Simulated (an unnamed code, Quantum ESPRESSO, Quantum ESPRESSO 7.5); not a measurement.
# Work function of Ti(0001), 4 layers, one monolayer of Pt on top sites

Wanted: work functions and the surface dipole of Ti(0001), 4 layers, one monolayer of Pt on top sites at several levels, with their cost.

Method: plane-wave DFT, PBE, GBRV ultrasoft pseudopotentials (geometry and cross-check by the unnamed code with PAW datasets; geometry under PBE), in Quantum ESPRESSO 7.5.

## 1. The starting structure

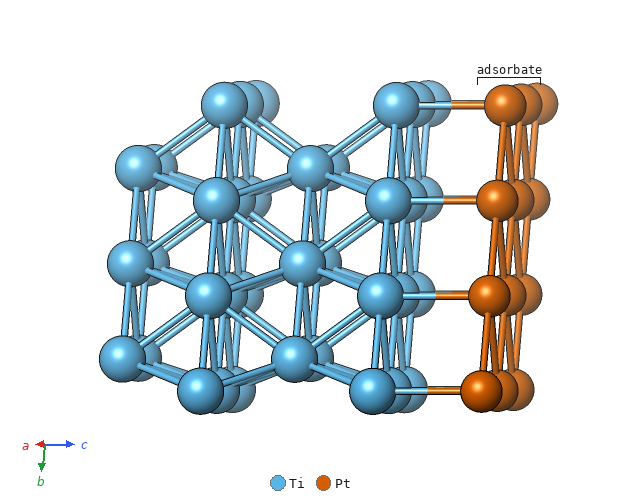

The cell as given, from the side, with the c axis across the page (titanium blue, platinum orange). 2×3×1 cells are drawn. Some periodic images of atoms are drawn too.

The cell holds 5 atoms: 4 Ti and 1 Pt. Its edges and angles: a = 2.950 Å, b = 2.950 Å, c = 26.027 Å, α = 90.0°, β = 90.0°, γ = 60.0°. It derives from Ti. Vacuum lies along c.

## 2. Geometry from the unnamed code

A relaxation in the unnamed code fixes the structure of this slab for the runs on it.

Contents of input.yaml:

```yaml
crystal:
  lattice:
    - [2.95, 0.0, 0.0]
    - [1.475, 2.5547749412, 0.0]
    - [0.0, 0.0, 26.0269]
  atoms:
    - { symbol: Ti, position: [0.6666666667, 0.6666666667, 0.3189008295] }
    - { symbol: Ti, position: [0.0, 0.0, 0.4088961805] }
    - { symbol: Ti, position: [0.6666666667, 0.6666666667, 0.4988915315] }
    - { symbol: Ti, position: [0.0, 0.0, 0.5888868824] }
    - { symbol: Pt, position: [0.0, 0.0, 0.702615371] }
kpoints:
  mp_grid: { grid: [12, 12, 1] }
hamiltonian:
  xc: pbe
scf:
  occupations: { method: fermi_dirac, width: 0.1 }
  convergence: { dr2_threshold: 1.0e-08 }
efield:
  axis: 3
  dipole_correction: true
  ramp_position: 0.97
  ramp_width: 0.04
relax:
  f_tol: 0.01
  constraints: [{ sites: [0, 1] }]
output:
  write_potential: true
  write_density: true
  volumetric_format: npy
```

The run is started by

```
$ dft run input.yaml --threads 4 --pin off --max-ram 8192MiB --backend cpu --events-out ev --progress --plain --runs-dir out
```

Numbers of over 12 decimals in the logs are rounded to 6 here.

What it wrote:

```text
Engine: dft, x86_64-unknown-linux-gnu
Pseudopotentials: kind: paw
Pseudopotential: Ti, paw, valence charge 12, recommended cutoff 420 eV (normal), Ti.paw
Pseudopotential: Pt, paw, valence charge 18, recommended cutoff 420 eV (normal), Pt.paw
Functional definition: PBE
  parameter kappa = 0.804
  parameter beta = 0.066725
  exchange = pbe_x(kappa = kappa, mu = beta*pi^2/3)
  correlation = pbe_c(beta = beta)
Crystal: 5 atoms, lattice volume = 196.154 Å³
Basis set: ecut = 420 eV, 3783 PW (Γ), exchange–correlation on 40×40×360 points (8 copies of the dense FFT grid, shifted against one another)
Bands: 40, of which v1, the nominal top of the filled ones, is band 33 counted from 1 (32 counted from 0)
Symmetry: 6 space group operations
Space group: P3m1 (ITA 156), of the structure as read, at distance tolerance 5.8e-5 Å
k-points: 19 of 144 (time reversal used)
Non-local potential: Ti, projectors of the file, l = 0: 3, l = 1: 2, l = 2: 3, l = 3: 1
Non-local potential: Pt, projectors of the file, l = 0: 3, l = 1: 2, l = 2: 2, l = 3: 1
PAW form: soft (Blöchl's): semilocal exchange-correlation on the pseudo side does not see the compensation charge
PAW one-centre angular grid: Ti, 590 points (default); XC on 64 Gauss nodes
PAW one-centre angular grid: Pt, 590 points (default); XC on 64 Gauss nodes
Initial density: superposition of atomic densities (neutral atoms: chi_scale 0, normalization atom), corrected by the library's trained network
Initial wavefunctions: pseudopotential atomic-orbital guess
Functional: x = pbe(κ = 0.804, μ = 0.219515), c = pbe(β = 0.066725)
SCF iter   1: F=—  HF=-22519.856360 eV  |F-HF|=—  |Δ(HF+E_count)|=         —  Δρ=9.33e-3  dr2=2.13e0  ethr=1.77e-3  p=-0.046 e·Å  D=-4.27e-2 V/Å  ΔV_dip=1.11 eV  dr2_dipole=7.45e-2  V_vac-E_F(+/−)=5.14/4.02 eV  ⟨swp⟩=8.0  Hψ=3203  notcnv=0
efield: sawtooth ramp at fractional position 0.9700 (set: `efield.ramp_position`, or a place that a band, a saddle search or an elastic batch's reference lends), width 0.0400; the density the first Hamiltonian is built on has a dipole p = -0.046 e·Å; the dipole correction subtracts the counter field D = -4.27e-2 V/Å, which shifts the + side's vacuum level by +1.11 eV against the − side's; the planar-averaged density in the ramp window peaks in size at 1.1e-4 e/Å³
preconditioner: auto → LDOS  [metal: Δε(μ)=0.031 eV  Ē_g=2.606 eV  σ=0.100 eV  W_gap=0.08  n_scr=18 (ndim 8)  ℏωp=13.5 eV  f_vac=0.472  D(μ)=7.98/eV (n_scr^D=76)  β→1.0]
SCF iter   2: F=—  HF=-22519.819485 eV  |F-HF|=—  |Δ(HF+E_count)|=   3.69e-2  Δρ=3.62e-3  dr2=8.73e-2  ethr=1.77e-3  p=-0.059 e·Å  D=-5.44e-2 V/Å  ΔV_dip=1.42 eV  dr2_dipole=6.61e-3  V_vac-E_F(+/−)=5.78/4.36 eV  ⟨swp⟩=1.7  Hψ=969  notcnv=0
SCF iter   3: F=—  HF=-22519.812537 eV  |F-HF|=—  |Δ(HF+E_count)|=   6.95e-3  Δρ=1.59e-3  dr2=3.48e-2  ethr=1.32e-4  p=-0.042 e·Å  D=-3.86e-2 V/Å  ΔV_dip=1.00 eV  dr2_dipole=8.85e-4  V_vac-E_F(+/−)=5.36/4.36 eV  ⟨swp⟩=2.9  Hψ=1359  notcnv=0
SCF iter   4: F=—  HF=-22519.809237 eV  |F-HF|=—  |Δ(HF+E_count)|=   3.30e-3  Δρ=4.98e-4  dr2=1.77e-3  ethr=5.27e-5  p=-0.048 e·Å  D=-4.45e-2 V/Å  ΔV_dip=1.16 eV  dr2_dipole=1.91e-4  V_vac-E_F(+/−)=5.53/4.37 eV  ⟨swp⟩=2.2  Hψ=995  notcnv=0
SCF iter   5: F=—  HF=-22519.809174 eV  |F-HF|=—  |Δ(HF+E_count)|=   6.26e-5  Δρ=1.78e-4  dr2=2.38e-4  ethr=2.68e-6  p=-0.048 e·Å  D=-4.39e-2 V/Å  ΔV_dip=1.14 eV  dr2_dipole=7.26e-5  V_vac-E_F(+/−)=5.53/4.38 eV  ⟨swp⟩=2.2  Hψ=1054  notcnv=0
SCF iter   6: F=—  HF=-22519.809216 eV  |F-HF|=—  |Δ(HF+E_count)|=   4.19e-5  Δρ=5.50e-5  dr2=9.73e-6  ethr=3.61e-7  p=-0.047 e·Å  D=-4.38e-2 V/Å  ΔV_dip=1.14 eV  dr2_dipole=5.25e-6  V_vac-E_F(+/−)=5.53/4.39 eV  ⟨swp⟩=1.8  Hψ=839  notcnv=0
SCF iter   7: F=—  HF=-22519.809282 eV  |F-HF|=—  |Δ(HF+E_count)|=   6.63e-5  Δρ=2.39e-5  dr2=2.70e-6  ethr=1.47e-8  p=-0.047 e·Å  D=-4.36e-2 V/Å  ΔV_dip=1.13 eV  dr2_dipole=6.36e-8  V_vac-E_F(+/−)=5.53/4.39 eV  ⟨swp⟩=2.8  Hψ=1229  notcnv=0
SCF iter   8: F=—  HF=-22519.809283 eV  |F-HF|=—  |Δ(HF+E_count)|=   8.23e-7  Δρ=9.16e-6  dr2=4.34e-7  ethr=4.08e-9  p=-0.047 e·Å  D=-4.35e-2 V/Å  ΔV_dip=1.13 eV  dr2_dipole=8.54e-8  V_vac-E_F(+/−)=5.53/4.39 eV  ⟨swp⟩=2.1  Hψ=1012  notcnv=0
SCF iter   9: F=—  HF=-22519.809283 eV  |F-HF|=—  |Δ(HF+E_count)|=   2.20e-7  Δρ=3.50e-6  dr2=5.10e-8  ethr=6.57e-10  p=-0.047 e·Å  D=-4.35e-2 V/Å  ΔV_dip=1.13 eV  dr2_dipole=1.24e-8  V_vac-E_F(+/−)=5.53/4.40 eV  ⟨swp⟩=2.2  Hψ=1101  notcnv=0
SCF iter  10: F=-22519.809283 eV  HF=-22519.809283 eV  |F-HF|=1.83e-9  |Δ(HF+E_count)|=   1.06e-8  Δρ=1.07e-6  dr2=6.09e-9  ethr=1.52e-11  p=-0.047 e·Å  D=-4.35e-2 V/Å  ΔV_dip=1.13 eV  dr2_dipole=1.76e-9  V_vac-E_F(+/−)=5.53/4.40 eV  ⟨swp⟩=9.9  Hψ=5294  notcnv=0
SCF 1 converged in 10 iterations: F = -22519.809283 eV  dr2 = 6.09e-9
  greatest PAW one-centre occupation: 1.000 electrons in one spin orbital (limit 2), on the Pt atom at site 4 (counted from 0), in its partial waves of l = 0
relax step   1: F+E_penalty+E_count = -22519.80928316 eV  Δ(F+E_penalty+E_count) = +0.000e0 eV  max|allowed force component| = 1.788e0 eV/Å  Δτ_max = 0.0000 Å  (10 SCF iters, accepted)
Initial density: handed on by an earlier stage of this run
Initial wavefunctions: those handed on with the density
SCF iter   1: F=—  HF=-22520.523131 eV  |F-HF|=—  |Δ(HF+E_count)|=         —  Δρ=1.98e-2  dr2=2.85e0  ethr=3.10e-3  p=-0.047 e·Å  D=-4.35e-2 V/Å  ΔV_dip=1.13 eV  dr2_dipole=4.36e-1  V_vac-E_F(+/−)=5.48/4.35 eV  ⟨swp⟩=4.8  Hψ=1890  notcnv=0
efield: sawtooth ramp at fractional position 0.9700 (set: `efield.ramp_position`, or a place that a band, a saddle search or an elastic batch's reference lends), width 0.0400; the density the first Hamiltonian is built on has a dipole p = -0.047 e·Å; the dipole correction subtracts the counter field D = -4.35e-2 V/Å, which shifts the + side's vacuum level by +1.13 eV against the − side's; the planar-averaged density in the ramp window peaks in size at 9.6e-6 e/Å³
preconditioner: auto → LDOS  [metal: Δε(μ)=0.029 eV  Ē_g=2.657 eV  σ=0.100 eV  W_gap=0.07  n_scr=18 (ndim 8)  ℏωp=13.5 eV  f_vac=0.478  D(μ)=8.05/eV (n_scr^D=76)  β→1.0]
SCF iter   2: F=—  HF=-22520.417342 eV  |F-HF|=—  |Δ(HF+E_count)|=   1.06e-1  Δρ=9.97e-3  dr2=7.18e-1  ethr=3.10e-3  p=-0.018 e·Å  D=-1.64e-2 V/Å  ΔV_dip=0.43 eV  dr2_dipole=2.55e-1  V_vac-E_F(+/−)=4.83/4.41 eV  ⟨swp⟩=2.0  Hψ=1254  notcnv=0
[...]
SCF iter   6: F=—  HF=-22520.645287 eV  |F-HF|=—  |Δ(HF+E_count)|=   7.54e-6  Δρ=6.92e-5  dr2=2.04e-5  ethr=1.39e-6  p=-0.010 e·Å  D=-9.58e-3 V/Å  ΔV_dip=0.25 eV  dr2_dipole=8.30e-6  V_vac-E_F(+/−)=4.64/4.39 eV  ⟨swp⟩=2.1  Hψ=1039  notcnv=0
SCF iter   7: F=—  HF=-22520.645292 eV  |F-HF|=—  |Δ(HF+E_count)|=   5.73e-6  Δρ=2.47e-5  dr2=9.72e-7  ethr=3.09e-8  p=-0.011 e·Å  D=-9.74e-3 V/Å  ΔV_dip=0.25 eV  dr2_dipole=1.56e-7  V_vac-E_F(+/−)=4.65/4.39 eV  ⟨swp⟩=3.1  Hψ=1156  notcnv=0
SCF iter   8: F=—  HF=-22520.645334 eV  |F-HF|=—  |Δ(HF+E_count)|=   4.14e-5  Δρ=6.52e-6  dr2=9.59e-8  ethr=1.47e-9  p=-0.011 e·Å  D=-9.75e-3 V/Å  ΔV_dip=0.25 eV  dr2_dipole=6.25e-10  V_vac-E_F(+/−)=4.65/4.39 eV  ⟨swp⟩=2.7  Hψ=1411  notcnv=0
SCF iter   9: F=—  HF=-22520.645334 eV  |F-HF|=—  |Δ(HF+E_count)|=   2.77e-7  Δρ=1.92e-6  dr2=1.14e-8  ethr=1.52e-11  p=-0.011 e·Å  D=-9.76e-3 V/Å  ΔV_dip=0.25 eV  dr2_dipole=2.59e-9  V_vac-E_F(+/−)=4.65/4.39 eV  ⟨swp⟩=10.1  Hψ=5528  notcnv=0
SCF iter  10: F=-22520.645334 eV  HF=-22520.645334 eV  |F-HF|=1.31e-8  |Δ(HF+E_count)|=   3.77e-9  Δρ=4.78e-7  dr2=8.18e-10  ethr=1.52e-11  p=-0.011 e·Å  D=-9.76e-3 V/Å  ΔV_dip=0.25 eV  dr2_dipole=6.62e-11  V_vac-E_F(+/−)=4.65/4.39 eV  ⟨swp⟩=8.8  Hψ=4530  notcnv=0
SCF 3 converged in 10 iterations: F = -22520.645334 eV  dr2 = 8.18e-10
relax step   3: F+E_penalty+E_count = -22520.64533407 eV  Δ(F+E_penalty+E_count) = -2.777e-1 eV  max|allowed force component| = 6.115e-1 eV/Å  Δτ_max = 0.1994 Å  (10 SCF iters, accepted)
[...]
relax step   4: F+E_penalty+E_count = -22520.72970735 eV  Δ(F+E_penalty+E_count) = -8.437e-2 eV  max|allowed force component| = 1.447e-1 eV/Å  Δτ_max = 0.1976 Å  (11 SCF iters, accepted)
[...]
relax step   5: F+E_penalty+E_count = -22520.74079559 eV  Δ(F+E_penalty+E_count) = -1.109e-2 eV  max|allowed force component| = 5.785e-2 eV/Å  Δτ_max = 0.1240 Å  (10 SCF iters, accepted)
SCF iter   1: F=—  HF=-22520.741075 eV  |F-HF|=—  |Δ(HF+E_count)|=         —  Δρ=6.32e-4  dr2=3.32e-3  ethr=7.89e-5  p=-0.011 e·Å  D=-9.69e-3 V/Å  ΔV_dip=0.25 eV  dr2_dipole=1.66e-5  V_vac-E_F(+/−)=4.67/4.42 eV  ⟨swp⟩=1.5  Hψ=1095  notcnv=0
efield: sawtooth ramp at fractional position 0.9700 (set: `efield.ramp_position`, or a place that a band, a saddle search or an elastic batch's reference lends), width 0.0400; the density the first Hamiltonian is built on has a dipole p = -0.011 e·Å; the dipole correction subtracts the counter field D = -9.69e-3 V/Å, which shifts the + side's vacuum level by +0.25 eV against the − side's; the planar-averaged density in the ramp window peaks in size at 2.0e-6 e/Å³
preconditioner: auto → LDOS  [metal: Δε(μ)=0.019 eV  Ē_g=3.058 eV  σ=0.100 eV  W_gap=0.05  n_scr=18 (ndim 8)  ℏωp=13.5 eV  f_vac=0.497  D(μ)=6.82/eV (n_scr^D=50)  β→1.0]
SCF iter   2: F=—  HF=-22520.740988 eV  |F-HF|=—  |Δ(HF+E_count)|=   8.67e-5  Δρ=4.32e-4  dr2=9.28e-4  ethr=5.04e-6  p=-0.011 e·Å  D=-9.89e-3 V/Å  ΔV_dip=0.26 eV  dr2_dipole=8.27e-5  V_vac-E_F(+/−)=4.67/4.42 eV  ⟨swp⟩=2.0  Hψ=990  notcnv=0
SCF iter   3: F=—  HF=-22520.740942 eV  |F-HF|=—  |Δ(HF+E_count)|=   4.69e-5  Δρ=9.21e-5  dr2=4.21e-5  ethr=1.41e-6  p=-0.011 e·Å  D=-9.90e-3 V/Å  ΔV_dip=0.26 eV  dr2_dipole=5.20e-9  V_vac-E_F(+/−)=4.67/4.42 eV  ⟨swp⟩=2.0  Hψ=893  notcnv=0
SCF iter   4: F=—  HF=-22520.740947 eV  |F-HF|=—  |Δ(HF+E_count)|=   5.15e-6  Δρ=2.14e-5  dr2=2.78e-6  ethr=6.38e-8  p=-0.011 e·Å  D=-9.94e-3 V/Å  ΔV_dip=0.26 eV  dr2_dipole=1.77e-7  V_vac-E_F(+/−)=4.67/4.42 eV  ⟨swp⟩=2.1  Hψ=1041  notcnv=0
SCF iter   5: F=—  HF=-22520.740990 eV  |F-HF|=—  |Δ(HF+E_count)|=   4.31e-5  Δρ=6.73e-6  dr2=2.23e-7  ethr=4.22e-9  p=-0.011 e·Å  D=-9.90e-3 V/Å  ΔV_dip=0.26 eV  dr2_dipole=1.67e-9  V_vac-E_F(+/−)=4.67/4.42 eV  ⟨swp⟩=3.0  Hψ=1142  notcnv=0
SCF iter   6: F=—  HF=-22520.740990 eV  |F-HF|=—  |Δ(HF+E_count)|=   9.45e-8  Δρ=2.53e-6  dr2=2.47e-8  ethr=3.38e-10  p=-0.011 e·Å  D=-9.92e-3 V/Å  ΔV_dip=0.26 eV  dr2_dipole=3.13e-9  V_vac-E_F(+/−)=4.67/4.42 eV  ⟨swp⟩=2.8  Hψ=1071  notcnv=0
SCF iter   7: F=-22520.740990 eV  HF=-22520.740990 eV  |F-HF|=5.18e-9  |Δ(HF+E_count)|=   3.06e-8  Δρ=9.29e-7  dr2=3.57e-9  ethr=1.52e-11  p=-0.011 e·Å  D=-9.92e-3 V/Å  ΔV_dip=0.26 eV  dr2_dipole=5.36e-10  V_vac-E_F(+/−)=4.67/4.42 eV  ⟨swp⟩=9.6  Hψ=5063  notcnv=0
SCF 6 converged in 7 iterations: F = -22520.740990 eV  dr2 = 3.57e-9
relax step   6: F+E_penalty+E_count = -22520.74098995 eV  Δ(F+E_penalty+E_count) = -1.944e-4 eV  max|allowed force component| = 1.843e-3 eV/Å  Δτ_max = 0.0075 Å  (7 SCF iters, accepted)
NSCF: frozen V_eff on 19 k-points
the band table was solved once a step of the walk had ended and its energy, with any forces and stress, was formed, with the checks that follow a solve (3224 applications of the Hamiltonian). They found nothing against the state; the energy, forces and stress were not computed again (output.eigenvalues in the input reference)
WARN: The input density's exchange-correlation potential varies sharply where the density is thin. Do not read a vacuum level from v_tot or v_xc, or from such a field of the output density. On a cell that repeats whose density bears no net charge and no dipole along the vacuum's axis use v_es (v_loc + v_h of the components); under efield.dipole_correction with no amplitude use v_es + v_field, which holds any external [...]
SCF converged after 7 iterations
Free energy (F): -22520.740990 eV
Harris-Foulkes:  -22520.740990 eV  (|F-HF|=5.18e-9)
Internal energy: -22520.517197 eV  (E = F + TS)
E sigma→0 (E₀):  -22520.629094 eV
Entropy (-TS):   -0.223793 eV (-44.759 meV/atom)
Fermi energy:    4.024782 eV
Dipole field:    D = -0.009886 V/Å  (p = -0.010717 e·Å, saw-weighted, corrected)
Work function:   Φ+ = 4.6729 eV   Φ− = 4.4156 eV
Levels:          The Fermi level and band energies are counted from a zero that moves with the ramp; work functions are not
--- Per-component energies (eV) ---
  E_band       = -1548.744966
  E_kinetic    = 1722.789591
  E_local      = -72883.272729  (includes V_loc(G=0)·N_el)
  E_nonlocal   = 233.723036
  E_hartree    = 35568.498287
  E_xc         = -648.355918
  E_vxc        = -785.979696  (∫ρ·V_xc dr)
  E_paw        = -13644.968414  (= ΣΔE_a)
  E_vpaw       = -973.415247  (= ΣTr[D̂ρ^β])
  E_aug_tail   = 0.000675  (compensation charges beyond the density's cutoff)
  E_efield     = 0.000053  (sawtooth field / dipole correction)
  E_vefield    = 0.412403  (∫n·V_field dr)
  E_ewald      = 27131.068221
  E_smearing   = -0.223793  (= −TS)
  E_closure    = -0.000000  (closes the sum)
  Σ components = -22520.740990   (vs F -22520.740990, Δ=0.00e0)
--- Forces (eV/Å), atoms counted from 1 ---
  atom   1  Ti     0.00000000     0.00000000     0.55699457
  atom   2  Ti    -0.00000000    -0.00000000    -0.55694346
  atom   3  Ti    -0.00000000     0.00000000    -0.00081390
  atom   4  Ti    -0.00000000    -0.00000000     0.00184324
  atom   5  Pt     0.00000000    -0.00000000    -0.00109532
  max |Σ_I F_I| component: 1.49e-5 eV/Å
--- Band table (eV; the first three rows and the last of 19) ---
  k-point 0: bands = [... 29 lower, 2.3613, 3.9329, 4.3642, 4.4674, 4.6979, 4.6979, 4.7748, 4.7748, ... 3 higher]
  k-point 1: bands = [... 29 lower, 2.3261, 3.8936, 4.1766, 4.3748, 4.5708, 4.5926, 4.8034, 4.8225, ... 3 higher]
  k-point 2: bands = [... 29 lower, 2.2347, 3.6264, 3.8177, 4.1030, 4.2636, 4.4084, 4.6975, 4.8599, ... 3 higher]
  k-point 18: bands = [... 29 lower, 2.8306, 3.3408, 3.5473, 3.9796, 3.9913, 4.1319, 4.3126, 4.7984, ... 3 higher]
--- Relaxed structure (6 steps of the walk, 6 accepted, 0 SCFs on fresh bases) ---
  F+E_penalty+E_count = -22520.74098995 eV   max|allowed force component| = 1.843e-3 eV/Å
  atoms:
    - { symbol: Ti, position: [0.666667, 0.666667, 0.3189008295] }
    - { symbol: Ti, position: [0, 0, 0.408896] }
    - { symbol: Ti, position: [0.666667, 0.666667, 0.499747] }
    - { symbol: Ti, position: [-2.056415931479687e-18, 0, 0.587069] }
    - { symbol: Pt, position: [-3.016642417568928e-17, 0, 0.675944] }
```

It took 38 s on 4 threads of Intel Xeon at 2.70GHz, shared host; peak memory 0.59 GiB.

Step by step:

| step | energy less that of the first step (eV) | largest force component (eV/Å) |
| --- | --- | --- |
| 1 | 0.0000 | 1.7883 |
| 2 | -0.5583 | 1.6539 |
| 3 | -0.8361 | 0.6115 |
| 4 | -0.9204 | 0.1447 |
| 5 | -0.9315 | 0.0578 |
| 6 | -0.9317 | 0.0018 |

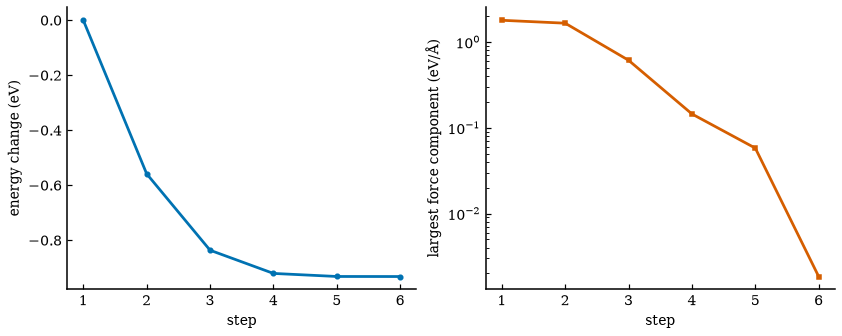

Energy and largest force along the relaxation.

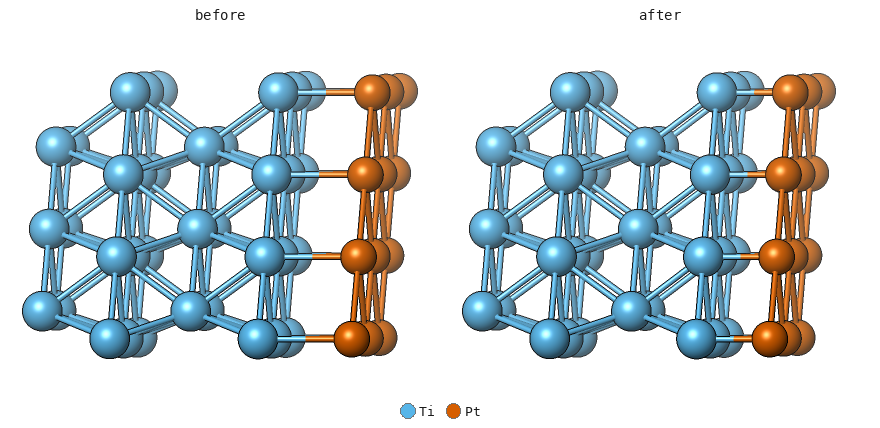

Before and after, at one scale.

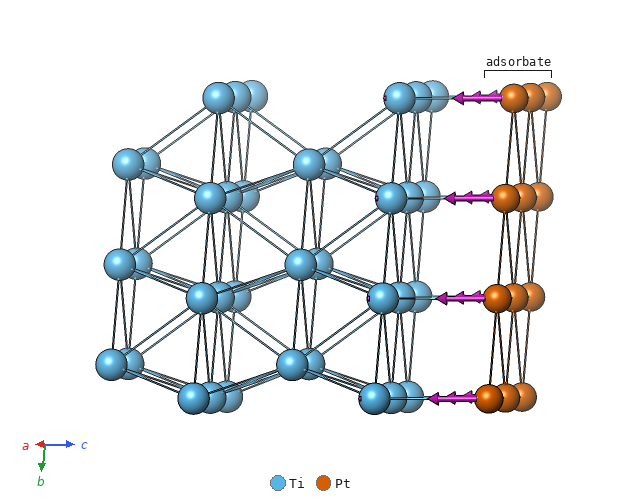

Displacements in the relaxation, exaggerated; the longest in the cell stands for 0.69 Å. 2×3×1 cells are drawn. Some periodic images of atoms are drawn too.

The atoms that moved most (Å):

| atom | dx | dy | dz | length |
| --- | --- | --- | --- | --- |
| Pt5 | 0.000 | 0.000 | -0.694 | 0.694 |
| Ti4 | 0.000 | 0.000 | -0.047 | 0.047 |
| Ti3 | 0.000 | 0.000 | 0.022 | 0.022 |

The relaxed structure:

```xyz
5
Lattice="2.9500 0.0000 0.0000 1.4750 2.5548 0.0000 0.0000 0.0000 26.0269" Properties=species:S:1:pos:R:3
Ti    2.9500    1.7032    8.3000
Ti    0.0000    0.0000   10.6423
Ti    2.9500    1.7032   13.0069
Ti    0.0000    0.0000   15.2796
Pt    0.0000    0.0000   17.5927
```

The relaxation lowers the energy by 186 meV an atom. Held were the atoms numbered 1 and 2; the forces quoted are those on the free ones.

Numbers from this step:

```
free energy                     : -22520.7410 eV
energy at zero smearing         : -22520.6291 eV
smearing term TS                : 0.2238 eV
Fermi energy                    : 4.025 eV
symmetry operations             : 6
work function of the upper face : 4.673 eV
work function of the lower face : 4.416 eV
dipole along the normal         : -0.01072 e·Å
```

(Continued in part 2 of 6.)

[Logs are printed without paths, hosts, clocks, repeated set-up lines and the standing remarks that a program may print on its own settings, such as how far it seeks lower states.]

[Hosts, paths, dates, database ids (printed as entryN), source tags and the programs' standing remarks are cut or masked in the printed files.]

[Maps of the electrostatic potential energy from the unnamed code leave out the sawtooth potential of an applied field or a dipole correction, so their vacuum need not be flat; planar profiles and work functions include it.]
